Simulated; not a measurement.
# Geometry relaxation, with input and output: Si₂H₄F

The run: geometry relaxation of Si₂H₄F, multiplicity 2, SMILES F[SiH][SiH3]. Method and program: UKS wB97X-V/def2-SVP.

Figures and captions count atoms from 1; the log counts them from 0 in places.

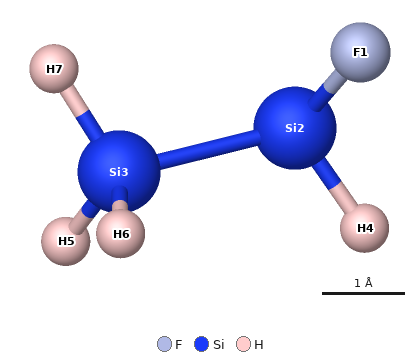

Figure 1. The input geometry (ball-and-stick view, seen at a tilt; atoms are numbered from 1 in the order of the input). Bond lengths as drawn: F–Si 1.65 Å, H–Si 1.50 to 1.51 Å and Si–Si 2.36 Å.

### Input file
```yaml
crystal:
  periodic: [false, false, false]
  atoms:
    - { symbol: F, position_ang: [-0.422552, -2.026405, 1.307284] }
    - { symbol: Si, position_ang: [-0.281481, -1.378276, -0.205644] }
    - { symbol: Si, position_ang: [0.466399, 0.851295, -0.069489] }
    - { symbol: H, position_ang: [-1.633132, -1.505963, -0.877048] }
    - { symbol: H, position_ang: [0.55458, 1.366607, -1.481668] }
    - { symbol: H, position_ang: [-0.456704, 1.739551, 0.725806] }
    - { symbol: H, position_ang: [1.834191, 0.885092, 0.55506] }
magnetization:
  spin_polarized: true
  initial_magnetization: 1
basis:
  gaussian: { orbitals: def2-SVP }
hamiltonian:
  xc: { name: wB97X-V }
output:
  forces: true
relax:
  f_tol: 0.003
  max_steps: 120
```

Run on 1 thread of Arm Neoverse V1, 24 GiB of memory available, shared host.

Launched with:
```bash
dft run input.yaml --threads 1 --pin off --max-ram 2560MiB --backend cpu --events-out ev --progress --plain --runs-dir out
```

### The program's output
```
The last accepted step is kept in [file] (removed where the run ends without a failure and the disk answers)
Engine: dft, aarch64-unknown-linux-gnu
Functional definition: wB97X-V
  parameter omega = 0.3/bohr
  parameter cx = 0.167
  parameter cx1 = 0.603
  parameter cx2 = 1.194
  parameter css0 = 0.556
  parameter css1 = -0.257
  parameter cos0 = 1.219
  parameter cos1 = -1.850
  parameter b = 6.0
  parameter c = 0.01
  exchange = spin_sum(e_x_unif_sr(omega)*poly(b97_u_x, 1 - cx, cx1, cx2)) + cx*exact_x_sr(omega) + exact_x_lr(omega)
  correlation = spin_sum(e_c_pw_same_spin*poly(b97_u_same, css0, css1))
      + integral(e_c_pw_opposite_spin*poly(b97_u_opposite, cos0, cos1)) + vv10(b, c)
703 factors; integrals over basis functions are off by at most 2.9e-4 eV
288 factors; integrals over basis functions are off by at most 5.0e-7 eV
mean field evaluation 1: about -18524.5980 eV, gradient 2.0e1 eV
mean field evaluation 2: about -18524.5277 eV, gradient 2.4e1 eV
mean field evaluation 4: about -18526.2615 eV, gradient 4.1e-1 eV
mean field evaluation 8: about -18526.2708 eV, gradient 1.5e-2 eV
mean field evaluation 16: about -18526.2708 eV, gradient 3.7e-5 eV
mean field -18526.27084256 eV, -680.8278959065 hartree, gradient 3.7e-5 eV, S^2 0.752433; 0 other end points of the search recorded, 0 dependent functions left out
the calculation of the forces begins
reference -18526.27084145 eV, -680.8278958658 hartree; 21, 20 occupied and 49, 50 virtual orbitals, 703 factors
relax step   1: F+E_penalty+E_count = -18526.27084256 eV  Δ(F+E_penalty+E_count) = +0.000e0 eV  max|allowed force component| = 4.115e-1 eV/Å  Δτ_max = 0.0000 Å  (27 SCF iters, accepted)
these checks for a lower state are left out or cut short: starts, cluster_reference, orbital_swaps, neighbouring_geometries, increment
703 factors; integrals over basis functions are off by at most 3.0e-4 eV
288 factors; integrals over basis functions are off by at most 4.9e-7 eV
mean field -18526.28062970 eV, -680.8282555773 hartree, gradient 2.4e-5 eV, S^2 0.752410; 0 other end points of the search recorded, 0 dependent functions left out
the calculation of the forces begins
reference -18526.28062859 eV, -680.8282555368 hartree; 21, 20 occupied and 49, 50 virtual orbitals, 703 factors
relax step   2: F+E_penalty+E_count = -18526.28062970 eV  Δ(F+E_penalty+E_count) = -9.787e-3 eV  max|allowed force component| = 2.409e-1 eV/Å  Δτ_max = 0.0373 Å  (28 SCF iters, accepted)
these checks for a lower state are left out or cut short: starts, cluster_reference, orbital_swaps, neighbouring_geometries, increment
703 factors; integrals over basis functions are off by at most 2.9e-4 eV
288 factors; integrals over basis functions are off by at most 4.8e-7 eV
mean field -18526.28156834 eV, -680.8282900717 hartree, gradient 3.4e-5 eV, S^2 0.752384; 0 other end points of the search recorded, 0 dependent functions left out
the calculation of the forces begins
reference -18526.28156724 eV, -680.8282900315 hartree; 21, 20 occupied and 49, 50 virtual orbitals, 703 factors
relax step   3: F+E_penalty+E_count = -18526.28156834 eV  Δ(F+E_penalty+E_count) = -9.386e-4 eV  max|allowed force component| = 1.020e-1 eV/Å  Δτ_max = 0.0181 Å  (28 SCF iters, accepted)
these checks for a lower state are left out or cut short: starts, cluster_reference, orbital_swaps, neighbouring_geometries, increment
703 factors; integrals over basis functions are off by at most 2.9e-4 eV
288 factors; integrals over basis functions are off by at most 4.8e-7 eV
mean field evaluation 32: about -18526.2822 eV, gradient 3.0e-5 eV
mean field -18526.28223703 eV, -680.8283146459 hartree, gradient 3.0e-5 eV, S^2 0.752393; 0 other end points of the search recorded, 0 dependent functions left out
the calculation of the forces begins
reference -18526.28223594 eV, -680.8283146056 hartree; 21, 20 occupied and 49, 50 virtual orbitals, 703 factors
relax step   4: F+E_penalty+E_count = -18526.28223703 eV  Δ(F+E_penalty+E_count) = -6.687e-4 eV  max|allowed force component| = 6.873e-2 eV/Å  Δτ_max = 0.0107 Å  (28 SCF iters, accepted)
these checks for a lower state are left out or cut short: starts, cluster_reference, orbital_swaps, neighbouring_geometries, increment
703 factors; integrals over basis functions are off by at most 2.9e-4 eV
288 factors; integrals over basis functions are off by at most 4.8e-7 eV
mean field -18526.28232969 eV, -680.8283180510 hartree, gradient 7.9e-5 eV, S^2 0.752394; 0 other end points of the search recorded, 0 dependent functions left out
the calculation of the forces begins
reference -18526.28232859 eV, -680.8283180106 hartree; 21, 20 occupied and 49, 50 virtual orbitals, 703 factors
relax step   5: F+E_penalty+E_count = -18526.28232969 eV  Δ(F+E_penalty+E_count) = -9.266e-5 eV  max|allowed force component| = 2.935e-2 eV/Å  Δτ_max = 0.0020 Å  (23 SCF iters, accepted)
these checks for a lower state are left out or cut short: starts, cluster_reference, orbital_swaps, neighbouring_geometries, increment
703 factors; integrals over basis functions are off by at most 2.9e-4 eV
288 factors; integrals over basis functions are off by at most 4.8e-7 eV
mean field -18526.28232632 eV, -680.8283179271 hartree, gradient 4.4e-5 eV, S^2 0.752390; 0 other end points of the search recorded, 0 dependent functions left out
the calculation of the forces begins
reference -18526.28232522 eV, -680.8283178868 hartree; 21, 20 occupied and 49, 50 virtual orbitals, 703 factors
relax step   6: F+E_penalty+E_count = -18526.28232632 eV  Δ(F+E_penalty+E_count) = +3.369e-6 eV  max|allowed force component| = 9.315e-3 eV/Å  Δτ_max = 0.0024 Å  (23 SCF iters, rejected (line search))
these checks for a lower state are left out or cut short: starts, cluster_reference, orbital_swaps, neighbouring_geometries, increment
703 factors; integrals over basis functions are off by at most 2.9e-4 eV
288 factors; integrals over basis functions are off by at most 4.8e-7 eV
mean field -18526.28234494 eV, -680.8283186114 hartree, gradient 2.0e-5 eV, S^2 0.752393; 0 other end points of the search recorded, 0 dependent functions left out
the calculation of the forces begins
reference -18526.28234384 eV, -680.8283185711 hartree; 21, 20 occupied and 49, 50 virtual orbitals, 703 factors
relax step   7: F+E_penalty+E_count = -18526.28234494 eV  Δ(F+E_penalty+E_count) = -1.525e-5 eV  max|allowed force component| = 3.056e-3 eV/Å  Δτ_max = 0.0009 Å  (23 SCF iters, accepted)
these checks for a lower state are left out or cut short: starts, cluster_reference, orbital_swaps, neighbouring_geometries, increment
703 factors; integrals over basis functions are off by at most 2.9e-4 eV
288 factors; integrals over basis functions are off by at most 4.8e-7 eV
mean field -18526.28234573 eV, -680.8283186404 hartree, gradient 1.4e-5 eV, S^2 0.752393; 0 other end points of the search recorded, 0 dependent functions left out
the calculation of the forces begins
reference -18526.28234463 eV, -680.8283186001 hartree; 21, 20 occupied and 49, 50 virtual orbitals, 703 factors
relax step   8: F+E_penalty+E_count = -18526.28234573 eV  Δ(F+E_penalty+E_count) = -7.884e-7 eV  max|allowed force component| = 1.712e-3 eV/Å  Δτ_max = 0.0010 Å  (23 SCF iters, accepted)
703 factors; integrals over basis functions are off by at most 2.9e-4 eV
288 factors; integrals over basis functions are off by at most 4.8e-7 eV
mean field evaluation 64: about -18526.2823 eV, gradient 1.1e-4 eV
```

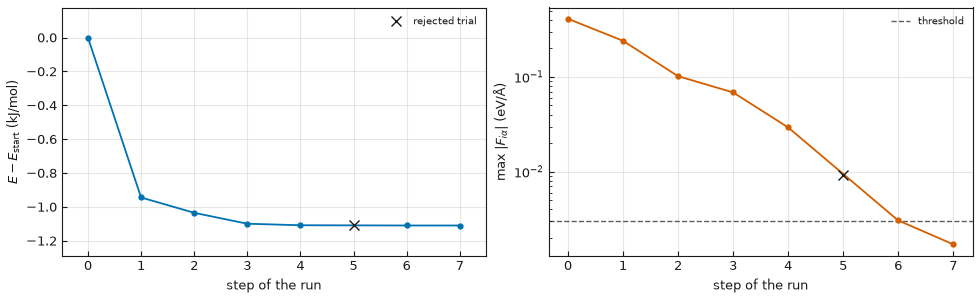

Figure 2. Progress of the relaxation, step by step (the first geometry is step 0 here and step 1 in the log).

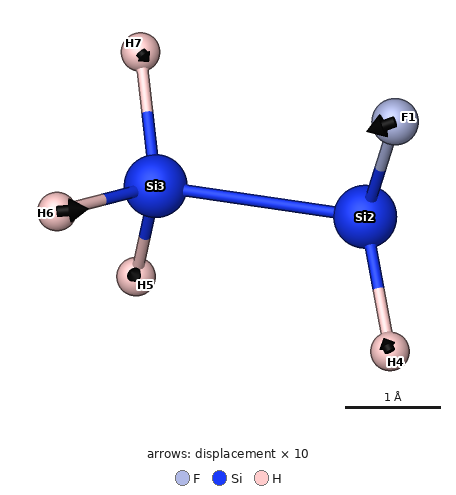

Figure 3. The starting structure with the displacements as black arrows, magnified 10 times (ball-and-stick view, seen at a tilt). The two geometries are laid on each other by the best rigid fit. Over 7 geometry steps the energy falls by 1.11 kJ/mol. Largest force component: 0.41 eV/Å at the start, 0.0017 eV/Å at the end. The line search rejected the trial step at point 5 (counted from 0) and went back. The atom that moves furthest after the best rigid fit is H6 (0.034 Å). By element the largest moves are H 0.034 Å, F 0.033 Å, Si 0.007 Å. Among the contacts that change: Si2–H4 1.515 → 1.498 Å, F1–Si2 1.652 → 1.638 Å, Si3–H7 1.504 → 1.491 Å, Si3–H5 1.506 → 1.493 Å. (Atoms are counted from 1 in the order of the input.)

```
mean field -18526.28234573 eV, -680.8283186404 hartree, gradient 1.4e-5 eV, S^2 0.752393; 1 other end points of the search recorded, 0 dependent functions left out
the calculation of the forces begins
reference -18526.28234463 eV, -680.8283186001 hartree; 21, 20 occupied and 49, 50 virtual orbitals, 703 factors
Total energy: -18526.28234463 eV, -680.8283186001 hartree
Atom 0 at    -0.426104    -1.993764     1.302145 Å, force    -0.000401     0.000120    -0.001196 eV/Å
Atom 1 at    -0.281951    -1.372549    -0.206858 Å, force     0.001611     0.000689     0.001712 eV/Å
Atom 2 at     0.469901     0.846415    -0.073563 Å, force    -0.000279    -0.001072    -0.000551 eV/Å
Atom 3 at    -1.619654    -1.500602    -0.869114 Å, force    -0.000858    -0.000397    -0.000262 eV/Å
Atom 4 at     0.551500     1.369785    -1.469549 Å, force    -0.000389     0.000325    -0.000227 eV/Å
Atom 5 at    -0.457000     1.705326     0.723322 Å, force     0.000187     0.000502     0.000149 eV/Å
Atom 6 at     1.824610     0.877289     0.547917 Å, force     0.000129    -0.000166     0.000376 eV/Å
Dipole moment:     0.039539     0.147078    -0.240888 e Å
```

### Trajectory as extended XYZ (Å, eV, eV/Å), 8 frames, from step=1 to step=8
```
7
Properties=species:S:1:pos:R:3:forces:R:3 step=1 energy=-18526.27084
F    -0.4226   -2.0264    1.3073    0.0319   0.1951  -0.4115
Si   -0.2815   -1.3783   -0.2056   -0.2564  -0.1057   0.2731
Si    0.4664    0.8513   -0.0695    0.0806   0.1603   0.0216
H    -1.6331   -1.5060   -0.8770    0.2484   0.0195   0.1377
H     0.5546    1.3666   -1.4817   -0.0210  -0.0825   0.2111
H    -0.4567    1.7396    0.7258    0.1336  -0.1715  -0.1331
H     1.8342    0.8851    0.5551   -0.2170  -0.0152  -0.0988
7
Properties=species:S:1:pos:R:3:forces:R:3 step=2 energy=-18526.28063
F    -0.4232   -1.9892    1.3049    0.0190   0.0664  -0.2254
Si   -0.2791   -1.3725   -0.2144   -0.0840  -0.0742   0.2409
Si    0.4693    0.8462   -0.0691    0.0199   0.0346  -0.0392
H    -1.6225   -1.5000   -0.8728    0.0549   0.0011   0.0196
H     0.5481    1.3617   -1.4710    0.0056   0.0083   0.0485
H    -0.4592    1.7095    0.7264    0.0340  -0.0389  -0.0260
H     1.8279    0.8762    0.5503   -0.0494   0.0028  -0.0185
7
Properties=species:S:1:pos:R:3:forces:R:3 step=3 energy=-18526.28157
F    -0.4268   -2.0066    1.3017    0.0173   0.0706  -0.0909
Si   -0.2837   -1.3668   -0.2032    0.0179  -0.1020   0.0725
Si    0.4717    0.8487   -0.0753   -0.0202  -0.0135   0.0181
H    -1.6196   -1.4976   -0.8643   -0.0272   0.0093  -0.0136
H     0.5552    1.3716   -1.4700   -0.0034  -0.0029  -0.0222
H    -0.4594    1.7031    0.7179   -0.0106   0.0356   0.0204
H     1.8240    0.8795    0.5474    0.0262   0.0029   0.0156
7
Properties=species:S:1:pos:R:3:forces:R:3 step=4 energy=-18526.28224
F    -0.4255   -1.9960    1.3022    0.0094   0.0298  -0.0634
Si   -0.2819   -1.3709   -0.2077   -0.0023  -0.0420   0.0687
Si    0.4705    0.8467   -0.0735   -0.0059  -0.0011  -0.0036
H    -1.6202   -1.4992   -0.8673   -0.0078   0.0017  -0.0075
H     0.5522    1.3691   -1.4694    0.0011   0.0029  -0.0059
H    -0.4581    1.7045    0.7216   -0.0029   0.0080   0.0067
H     1.8243    0.8777    0.5485    0.0084   0.0007   0.0050
7
Properties=species:S:1:pos:R:3:forces:R:3 step=5 energy=-18526.28233
F    -0.4251   -1.9940    1.3018    0.0036   0.0083  -0.0234
Si   -0.2818   -1.3723   -0.2079   -0.0026  -0.0108   0.0293
Si    0.4701    0.8463   -0.0735   -0.0022   0.0011  -0.0040
H    -1.6206   -1.5000   -0.8679   -0.0018   0.0000  -0.0037
H     0.5521    1.3694   -1.4695    0.0010   0.0013  -0.0012
H    -0.4575    1.7052    0.7224   -0.0006   0.0006   0.0018
H     1.8242    0.8774    0.5488    0.0026  -0.0005   0.0012
7
Properties=species:S:1:pos:R:3:forces:R:3 step=6 energy=-18526.28233 accepted=F
F    -0.4241   -1.9935    1.3028   -0.0067   0.0025  -0.0093
Si   -0.2829   -1.3720   -0.2066    0.0084  -0.0026   0.0009
Si    0.4697    0.8464   -0.0737   -0.0034  -0.0018   0.0000
H    -1.6201   -1.5003   -0.8702   -0.0005  -0.0017   0.0080
H     0.5518    1.3696   -1.4697    0.0000   0.0009   0.0004
H    -0.4571    1.7053    0.7232    0.0001   0.0023  -0.0001
H     1.8240    0.8765    0.5485    0.0021   0.0003   0.0001
7
Properties=species:S:1:pos:R:3:forces:R:3 step=7 energy=-18526.28234
F    -0.4252   -1.9939    1.3019   -0.0007   0.0005  -0.0028
Si   -0.2821   -1.3725   -0.2071    0.0013  -0.0001   0.0031
Si    0.4699    0.8463   -0.0737   -0.0013   0.0007  -0.0006
H    -1.6203   -1.5004   -0.8686   -0.0005  -0.0005   0.0002
H     0.5519    1.3699   -1.4696    0.0002  -0.0001   0.0000
H    -0.4572    1.7055    0.7228    0.0002  -0.0002   0.0002
H     1.8242    0.8771    0.5486    0.0008  -0.0003  -0.0001
7
Properties=species:S:1:pos:R:3:forces:R:3 step=8 energy=-18526.28235
F    -0.4261   -1.9938    1.3021   -0.0004   0.0001  -0.0012
Si   -0.2820   -1.3725   -0.2069    0.0016   0.0007   0.0017
Si    0.4699    0.8464   -0.0736   -0.0003  -0.0011  -0.0006
H    -1.6197   -1.5006   -0.8691   -0.0009  -0.0004  -0.0003
H     0.5515    1.3698   -1.4695   -0.0004   0.0003  -0.0002
H    -0.4570    1.7053    0.7233    0.0002   0.0005   0.0001
H     1.8246    0.8773    0.5479    0.0001  -0.0002   0.0004
```

### Results in brief

```json
{"quantity": "outcome", "value": "converged"}
{"quantity": "total energy", "value": "−18526.2823 eV"}
{"quantity": "mean-field energy", "value": "−18526.2823 eV"}
{"quantity": "⟨S²⟩", "value": "0.752"}
{"quantity": "largest force (length of the vector) at the end", "value": "0.002 eV/Å"}
{"quantity": "wall time", "value": "89 s"}
{"quantity": "peak memory", "value": "0.28 GiB"}
```
